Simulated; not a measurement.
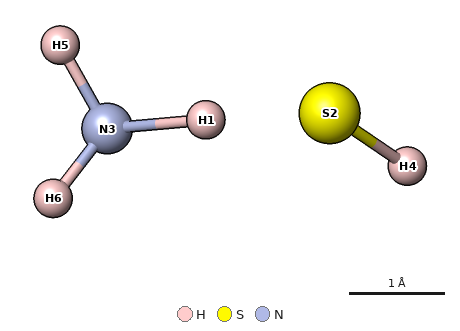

This is the input geometry for a constrained relaxation of NH4S (multiplicity 2). The picture is a ball-and-stick view, seen at a tilt.

The reaction that was planned forms H1–N3 and breaks H1–S2 (atoms numbered from 1 in input order).

Level of theory: UKS PBE0-D4/def2-SVP.

The input:
```yaml
crystal:
  periodic: [false, false, false]
  atoms:
    - {symbol: H, position_ang: [0.166000, -0.001700, -0.025600]}
    - {symbol: S, position_ang: [1.772300, -0.209100, 0.745900]}
    - {symbol: N, position_ang: [-1.055500, 0.221200, -0.505000]}
    - {symbol: H, position_ang: [1.695600, -1.507500, 0.471400]}
    - {symbol: H, position_ang: [-0.965700, 1.097400, -1.010800]}
    - {symbol: H, position_ang: [-1.612700, 0.399700, 0.324100]}
basis:
  gaussian: {orbitals: def2-SVP}
magnetization: {spin_polarized: true, initial_magnetization: 1}
hamiltonian: {xc: pbe0, dispersion: d4}
relax: {f_tol: 0.08, max_steps: 120, escape_saddle: false, constraints: [{distance: [0, 2]}, {distance: [0, 1]}]}
```

Where does the constrained relaxation end?

The optimiser took 10 steps. The atom that moves furthest after the best rigid fit is H4 (0.75 Å). Largest moves by element: H 0.75 Å, S 0.40 Å, N 0.11 Å. Among the contacts that change: S2–H4 1.329 → 1.353 Å, N3–H6 1.015 → 1.027 Å, N3–H5 1.016 → 1.027 Å. Among the angles between lasting bonds that change: H5–N3–H6 107.7° → 104.5°.

Final geometry:

```xyz
6

H     0.2308   -0.1812   -0.6544
S     1.7119   -0.1591    0.3577
N    -1.0122    0.2896   -0.5839
H     1.2726   -1.2467    1.0324
H    -0.8606    1.3017   -0.4948
H    -1.3425   -0.0043    0.3430
```

The end point in the same view:

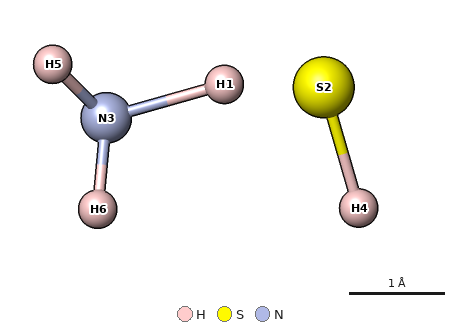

The PBE0-D4/def2-SVP run behind this (6 atoms in its input) needed 7 s of wall time on 2 threads (processor not recorded). The program was a development build.
